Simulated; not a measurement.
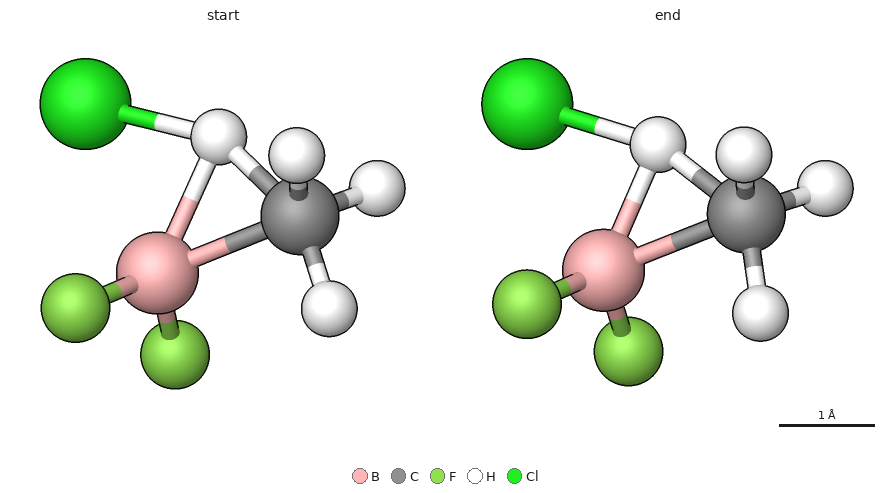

The structure of CH₄BClF₂ before (left) and after (right) a constrained relaxation, at one scale.

A ball-and-stick model, seen at a tilt.

The reaction that was planned forms B1–Cl6, C2–H5 and breaks B1–C2, H5–Cl6 (atoms numbered from 1 in input order).

All numbers below come from an electronic-structure code, RKS PBE0-D4/def2-SVP.

The input:
```yaml
crystal:
  periodic: [false, false, false]
  atoms:
    - {symbol: B, position_ang: [-0.433400, -0.731300, 0.257300]}
    - {symbol: C, position_ang: [0.053400, 0.862300, -0.268800]}
    - {symbol: F, position_ang: [-1.119000, -1.389800, -0.674200]}
    - {symbol: F, position_ang: [-0.949500, -0.732900, 1.484200]}
    - {symbol: H, position_ang: [0.982200, -0.117600, -0.038300]}
    - {symbol: Cl, position_ang: [1.462000, -1.659900, 0.392100]}
    - {symbol: H, position_ang: [0.578300, 1.526600, 0.418800]}
    - {symbol: H, position_ang: [0.397000, 0.993100, -1.294800]}
    - {symbol: H, position_ang: [-0.971100, 1.249600, -0.276300]}
basis:
  gaussian: {orbitals: def2-SVP}
hamiltonian: {xc: pbe0, dispersion: d4}
relax: {f_tol: 0.04, max_steps: 150, escape_saddle: false, constraints: [{distance: [0, 5]}, {distance: [1, 4]}, {distance: [0, 1]}, {distance: [4, 5]}]}
```

Command:
```bash
dft run in.yaml --threads 4 --pin off --events-out ev --progress --plain --max-ram 9574MiB
```

### Summarise the run.

The atom that moves furthest after the best rigid fit is H9 (0.17 Å). Largest moves by element: H 0.17 Å, F 0.10 Å, Cl 0.04 Å, B 0.03 Å, C 0.02 Å. Some distances before and after: B1–H5 1.571 → 1.442 Å, C2–H7 1.091 → 1.098 Å, C2–H9 1.095 → 1.102 Å. Among the angles between lasting bonds that change: H5–C2–H9 152.7° → 137.7°, B1–C2–H9 93.7° → 84.3°, C2–H5–Cl6 153.9° → 162.1°. Over 5 geometry steps the energy falls by 0.129 eV. Largest force component left free by the constraints: 0.51 eV/Å at the start, 0.0011 eV/Å at the end.

Time and hardware: the PBE0-D4/def2-SVP run behind this (9 atoms in its input) needed 14 s of wall time on 4 threads of Intel Xeon at 2.7 GHz. The host was shared, so the time is rough. The program was a development build.
